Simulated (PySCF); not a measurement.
AlAsH4O2: excited-state calculation

AlAsH4O2, computed with TDDFT CAM-B3LYP/def2-SVPD, vertical, gas phase, core orbitals frozen in the response (PySCF 2.14.0).

The geometry comes from this level: PBE0-D3(BJ)/def2-SVP.

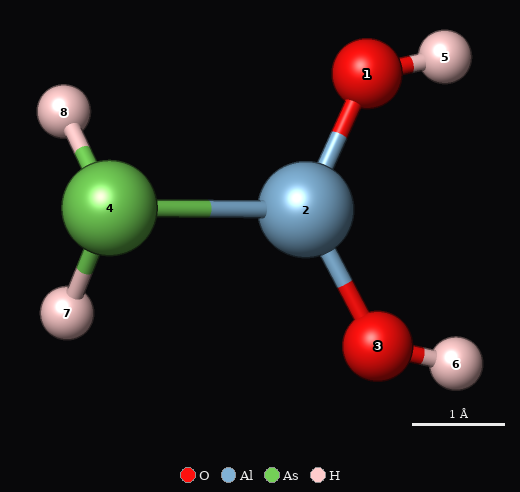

**Figure 1.** The structure (ball-and-stick view, seen at a tilt; atoms are numbered from 1 in the order of the input). Sticks mark near contacts.

### The input
```
{"job": {"kind": "uv", "xc": "CAM-B3LYP", "basis": "def2-SVPD", "nstates": 6, "ntriplets": 2, "ip": true}, "charge": 0, "multiplicity": 1}
O      1.231847     0.389039     1.328042
Al     0.127244    -0.262347     0.211489
O      0.332462    -1.761520    -0.564229
As    -1.906466     0.953241    -0.217340
H      2.056287     0.024011     1.649901
H      1.055106    -2.385339    -0.491381
H     -1.719140     0.747140    -1.717605
H     -1.131258     2.267228    -0.226788
```

The first line tells a small driver script what to run in PySCF; the rest is the geometry in Å.

Machine: 1 CPU thread, shared host.

Launched with:
```bash
OMP_NUM_THREADS=1 python <driver script> task.json out
```

### The program's output
```
coarse grid: 33936 points
cycle   1  E = -2630.7146081111  dE = -5.502e-01  |g| = 1.017e+00  |ddm| = 3.340e+00
cycle   2  E = -2630.5252209332  dE =  1.894e-01  |g| = 1.444e+00  |ddm| = 2.858e+00
cycle   3  E = -2630.9143201233  dE = -3.891e-01  |g| = 5.585e-02  |ddm| = 1.574e+00
cycle   4  E = -2630.9150356120  dE = -7.155e-04  |g| = 1.815e-02  |ddm| = 1.178e-01
cycle   5  E = -2630.9150999419  dE = -6.433e-05  |g| = 4.140e-03  |ddm| = 3.272e-02
cycle   6  E = -2630.9151045201  dE = -4.578e-06  |g| = 1.221e-03  |ddm| = 8.448e-03
final grid: 68872 points
cycle   7  E = -2630.9151169915  dE = -4.544e-07  |g| = 1.091e-03  |ddm| = 5.455e-03
cycle   8  E = -2630.9151170399  dE = -4.836e-08  |g| = 1.101e-03  |ddm| = 2.830e-03
cycle   9  E = -2630.9151171842  dE = -1.443e-07  |g| = 8.905e-05  |ddm| = 1.351e-03
cycle  10  E = -2630.9151171867  dE = -2.497e-09  |g| = 4.958e-05  |ddm| = 2.071e-04
cycle  11  E = -2630.9151171876  dE = -9.459e-10  |g| = 1.071e-05  |ddm| = 1.681e-04
```

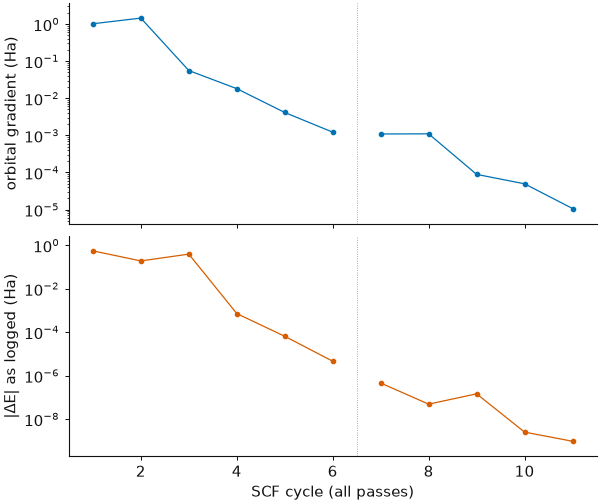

**Figure 2.** Convergence of the self-consistent field: orbital gradient and size of the energy change against the SCF cycle. The dotted line marks the change from a coarse to the final integration grid. The first 6 cycles use a coarse grid, the final grid takes over at cycle 7, and the field converges after 11 cycles in all.

```
converged SCF energy = -2630.9151171876

Static polarisability (au): isotropic 66.331, principal 56.582 62.332 80.079

Singlet excitations
state   eV       nm        f      main configurations
  1   5.8408    212.3   0.14344   H->L 0.81, H->L+1 0.09
  2   6.2838    197.3   0.00792   H->L+2 0.82, H->L+4 0.12
  3   6.5958    188.0   0.13032   H->L+1 0.82
  4   7.1311    173.9   0.04129   H-1->L 0.71, H->L+5 0.13
  5   7.1767    172.8   0.06969   H->L+5 0.34, H->L+3 0.32, H-2->L 0.10
  6   7.1839    172.6   0.01119   H-2->L 0.79

Triplet excitations (Tamm-Dancoff, eV): 5.2137 5.6028
Vertical ionisation energy (delta-SCF) = 9.6785 eV
Vertical electron affinity (delta-SCF) = -0.4009 eV
```

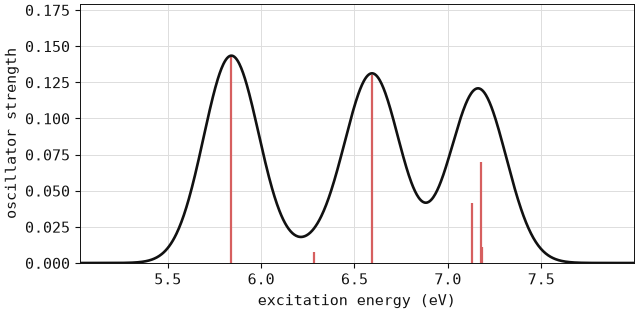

**Figure 3.** Computed excitations as sticks (degenerate states added up, dark ones marked on the axis), with a Gaussian envelope of 0.35 eV full width at half maximum, scaled to the tallest. Of the 6 states the lowest lies at 5.84 eV (f = 0.143); the strongest line is at 5.84 eV, or 212 nm (f = 0.143).

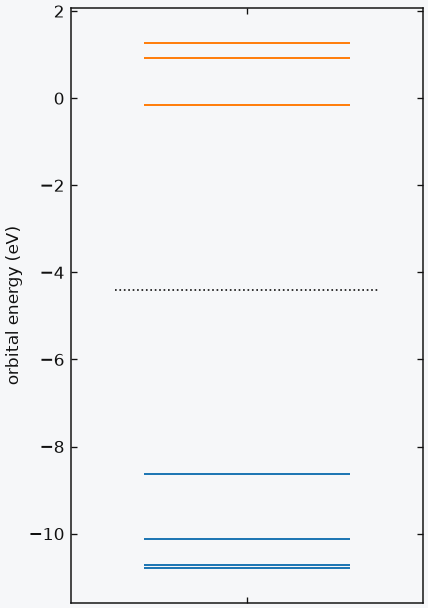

**Figure 4.** Orbital energies near the frontier; the dotted line parts filled from empty levels, and levels within 0.02 eV of each other stand side by side. Highest filled −8.63 eV, lowest empty −0.16 eV, 8.47 eV apart.

### Key numbers

- outcome: converged
- total energy: −2630.915117 hartree
- HOMO: −8.63 eV
- LUMO: −0.16 eV
- dipole moment: 2.44 D
- mean polarisability: 66.33 a.u.
- vertical ionisation energy: 9.68 eV
- vertical electron affinity: −0.40 eV
- lowest singlet excitation: 5.84 eV
- wall time: 51 s
- peak memory: 0.63 GiB

### Remarks

Spin–orbit coupling is left out, which matters for the heavy atoms.

Hardware used: one thread of Arm Neoverse N1. The machine was shared with other jobs.
